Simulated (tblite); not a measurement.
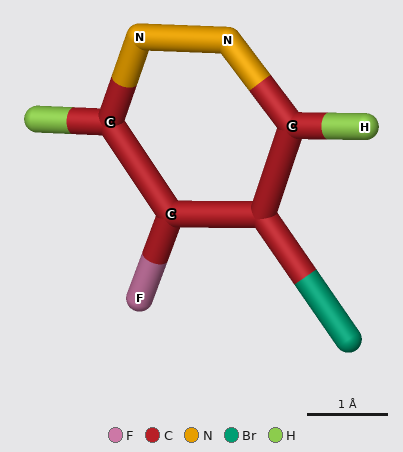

C4H2BrFN2, before the relaxation. A stick model, seen at a tilt.

These are results of GFN2-xTB geometry optimisation, gas phase (tblite 0.8.0), not measurements.

```xyz
10

F     0.7468    2.1970    0.0690
C     0.4580    0.8907   -0.0721
C     1.4625   -0.0743   -0.0031
N     1.1992   -1.3891   -0.1453
N    -0.0512   -1.7930   -0.3183
C    -1.0911   -0.9354   -0.3975
C    -0.8256    0.4380   -0.2642
Br   -2.2455    1.7182   -0.3440
H     2.4768    0.2428    0.1483
H    -2.1209   -1.2902   -0.5483
```

Q: Predict the outcome.

A: H10 moves most after the best rigid fit: 0.091 Å. By element the largest moves are H 0.091 Å, C 0.055 Å, Br 0.052 Å, N 0.043 Å, F 0.024 Å. Among the contacts that change: N5–C6 1.350 → 1.314 Å, C3–N4 1.348 → 1.315 Å, N4–N5 1.325 → 1.294 Å, C6–H10 1.100 → 1.080 Å. Among the angles between lasting bonds that change: N5–C6–H10 121.6° → 116.4°, C2–C7–C6 120.8° → 115.9°, N5–C6–C7 118.0° → 122.4°. After 18 geometry steps the energy has fallen by 0.179 eV.

Final geometry:

```xyz
10

F     0.7644    2.1801    0.0675
C     0.4513    0.8916   -0.0655
C     1.4442   -0.0878   -0.0108
N     1.1628   -1.3663   -0.1402
N    -0.0566   -1.7591   -0.3236
C    -1.0499   -0.9012   -0.3866
C    -0.8569    0.4778   -0.2612
Br   -2.2953    1.7073   -0.3538
H     2.4795    0.1789    0.1404
H    -2.0346   -1.3167   -0.5417
```

The end point in the same view:

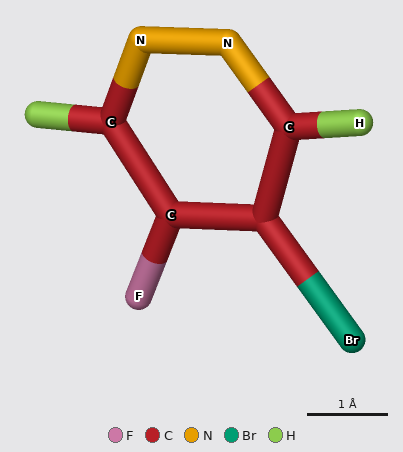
